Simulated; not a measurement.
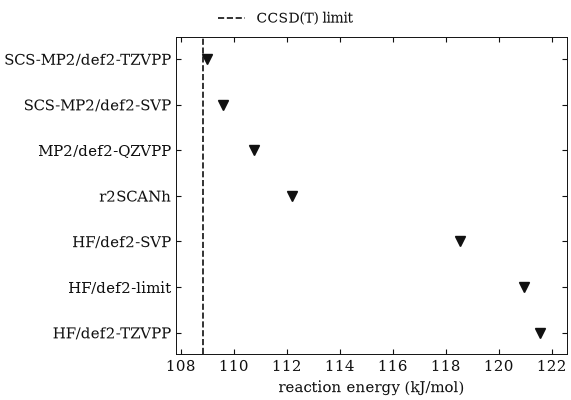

Electronic reaction energy of GeH₄SeO ([OH][GeH2][SeH]) + CH₅FOSi (CO[SiH2]F) → CH₅FOSeSi (F[SiH2]OC[SeH]) + GeH₄O ([OH][GeH3]) (SMILES in brackets) at several levels (functionals in def2-TZVPP unless a basis is named), isolated molecules at PBE0-D4 triple-zeta geometries, minima by their frequencies, no zero-point or thermal terms. The line is frozen-core CCSD(T) at the basis limit (MP2 extrapolated from triple and quadruple zeta, plus CCSD(T) less MP2 in a smaller set). The distance of SCS-MP2/def2-TZVPP, SCS-MP2/def2-SVP, MP2/def2-QZVPP and HF/def2-SVP to the limit includes basis error.

Q: What range do the values span, the line included?

A: From 108.8 kJ/mol (CCSD(T) limit) to 121.6 kJ/mol (HF/def2-TZVPP).

Q: Give the values.

A:
```
             level  kJ/mol  less CCSD(T) limit
SCS-MP2/def2-TZVPP   109.0                 0.2
  SCS-MP2/def2-SVP   109.6                 0.8
    MP2/def2-QZVPP   110.7                 1.9
           r2SCANh   112.2                 3.3
       HF/def2-SVP   118.5                 9.7
     HF/def2-limit   121.0                12.1
     HF/def2-TZVPP   121.6                12.7
     CCSD(T) limit   108.8                 0.0
```

Caveats: no scalar relativity up to krypton; outer-core shells are correlated without core-valence functions, which makes the correlated values less sure; one conformer of each flexible molecule.
